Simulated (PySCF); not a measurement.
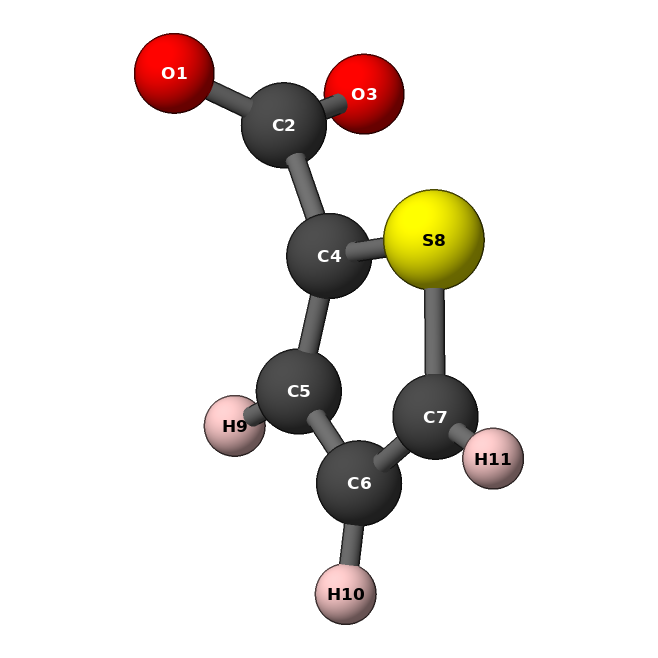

The questions are on isotropic NMR shieldings of the H atoms. The species has charge −1 and is a spin singlet. Geometry: an image of a reaction path computed with GFN2-xTB, not a minimum. Level of theory: GIAO PBE0/pcSseg-1 NMR shielding, non-relativistic, gas phase (PySCF 2.14.0).

List the isotropic NMR shieldings of the H atoms.

| atom | σ (ppm) |
| --- | --- |
| H9 | 25.24 |
| H10 | 25.18 |
| H11 | 25.66 |

Cost: the PBE0/pcSseg-1 NMR shielding run behind this (11 atoms in its input) took 14 s on one thread of Arm Neoverse V2, with a peak memory of 0.82 GiB. The host was shared, so the time is rough.
